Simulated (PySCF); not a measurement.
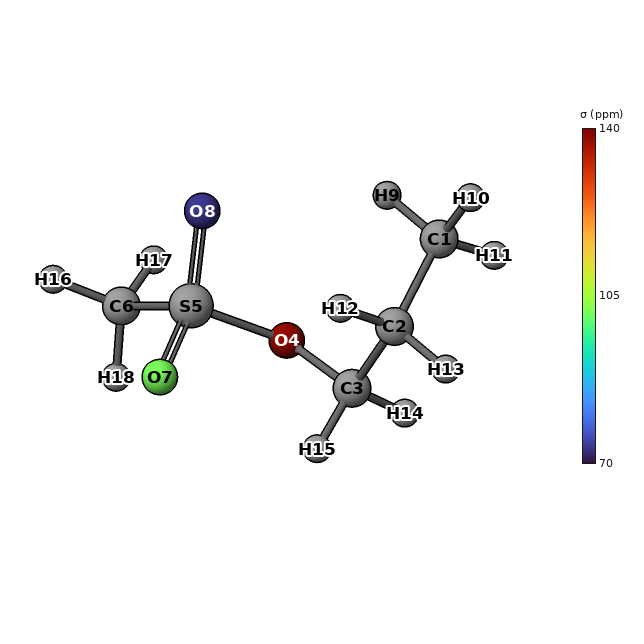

Atoms are coloured by their isotropic NMR shieldings (O only, the others grey). The computed structure is the end point of a PBE0-D3(BJ)/def2-SVP optimisation. No frequency run is at hand to confirm it as a minimum. Level of theory: GIAO ωB97X-D/pcSseg-1 NMR shielding, non-relativistic, gas phase (PySCF 2.14.0).

List the isotropic NMR shieldings of the O atoms.

```json
{"atom": "O4", "σ (ppm)": "137.7"}
{"atom": "O7", "σ (ppm)": "101.6"}
{"atom": "O8", "σ (ppm)": "73.6"}
```

Time and hardware: the wB97X-D/pcSseg-1 NMR shielding run behind this (18 atoms in its input) needed 71 s of wall time on one thread (processor not recorded).
